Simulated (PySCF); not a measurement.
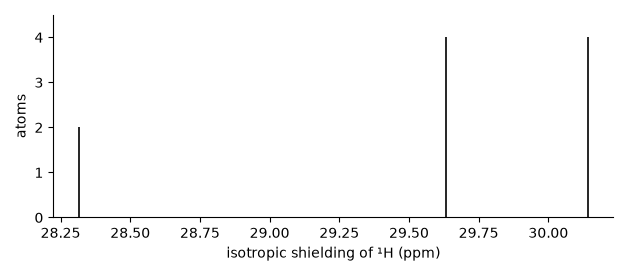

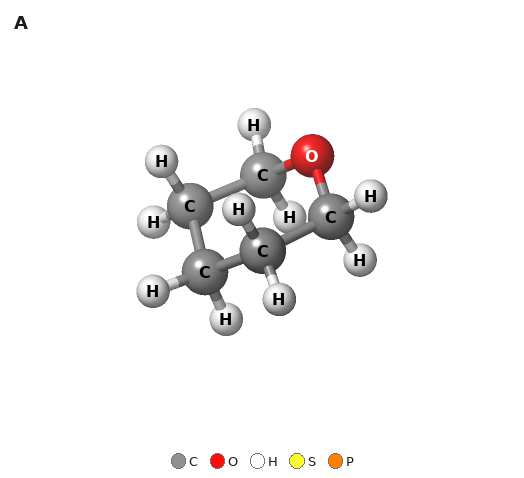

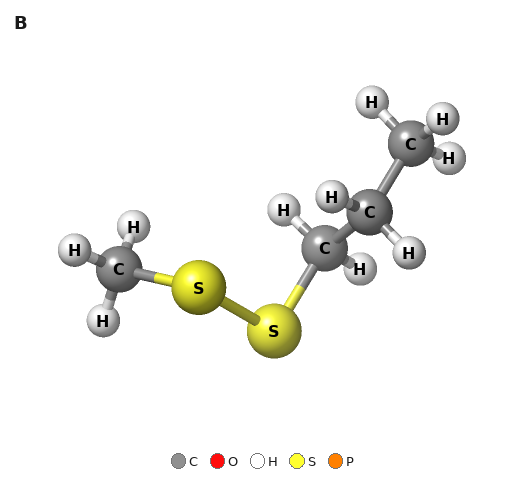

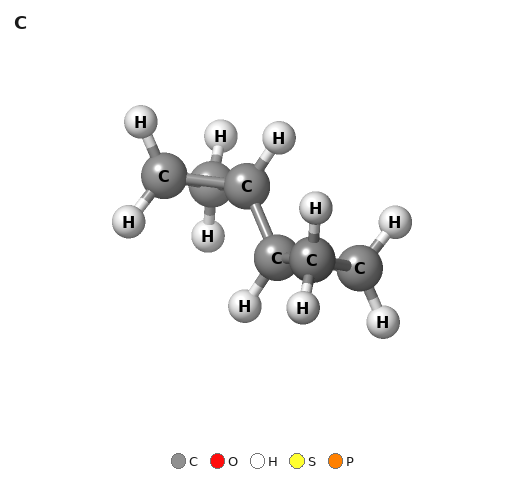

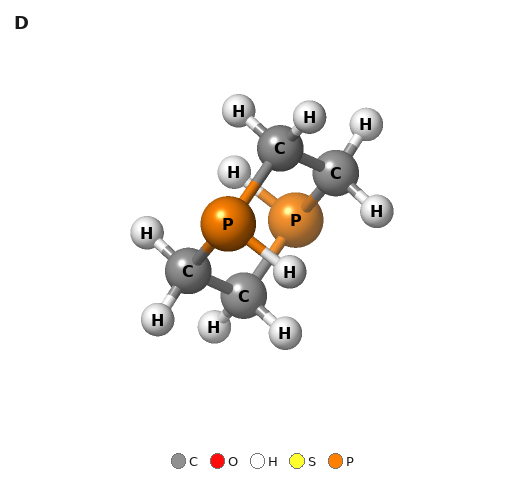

The sticks are computed shieldings of one of the molecules, for one fixed geometry (GFN2-xTB) with near-equal lines merged to their mean. Low shielding means a high chemical shift. Method: GIAO PBE0/pcSseg-1 NMR shielding, non-relativistic, gas phase (PySCF 2.14.0).

**Match the spectrum to a structure.**

D, `C1CPCCP1`. Its 10 H atoms give lines at 28.31 (2 atoms), 29.63 (4 atoms), 30.14 (4 atoms) ppm.

The geometry is semi-empirical. Around P such bond lengths and angles can be off by a tenth of an ångström or more and by several degrees, and values that hang on the shape move with them.

Run times: 4 timed runs behind this (PBE0/pcSseg-1 NMR shielding; inputs of 16 atoms) needed 15 to 24 s of wall time each, on one thread (processor not recorded).
